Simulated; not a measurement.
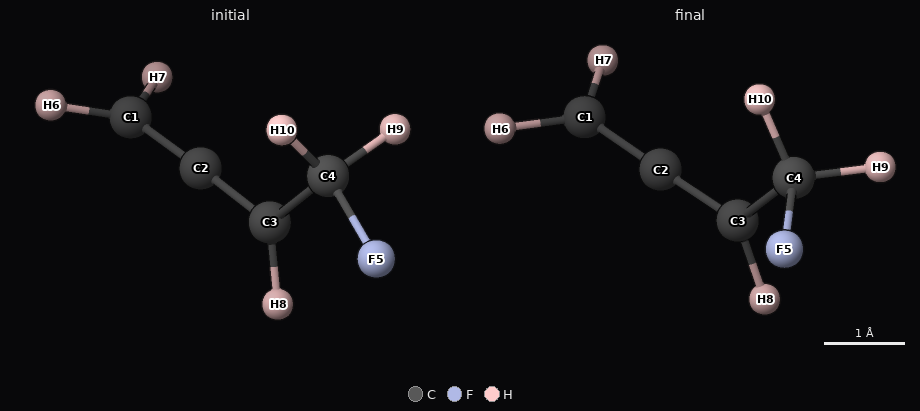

The structure of C4H5F (coarse preliminary run) before (left) and after (right) a relaxation, at one scale.

A ball-and-stick model, seen from a free direction.

The start comes from a force field.

Theory: RKS PBE-D4/def2-SVP. (force threshold 0.03 eV/Å; at most 200 steps)

> Describe what moved and what it gained.

Over 11 accepted moves (14 points after the start) the energy falls by 12.1 kcal/mol. The largest force component goes from 4.9 to 0.0072 eV/Å. The line search rejected the trial steps at points 3, 8, 11 of the run, counted from 0. The largest move after the best rigid fit is that of F5, 0.73 Å. Largest moves by element: F 0.73 Å, H 0.60 Å, C 0.13 Å. Among the contacts that change: C4–H10 1.021 → 1.112 Å, C3–H8 1.047 → 1.106 Å, C1–H6 1.045 → 1.104 Å, C1–C2 1.281 → 1.316 Å. Among the angles between lasting bonds that change: C3–C4–H9 103.7° → 110.0°, C2–C1–H6 126.9° → 121.3°, H9–C4–H10 112.2° → 108.5°. Among other motions, groups turn about C3–C4 by about 45°. The run took roughly 40 core-seconds on a shared host.
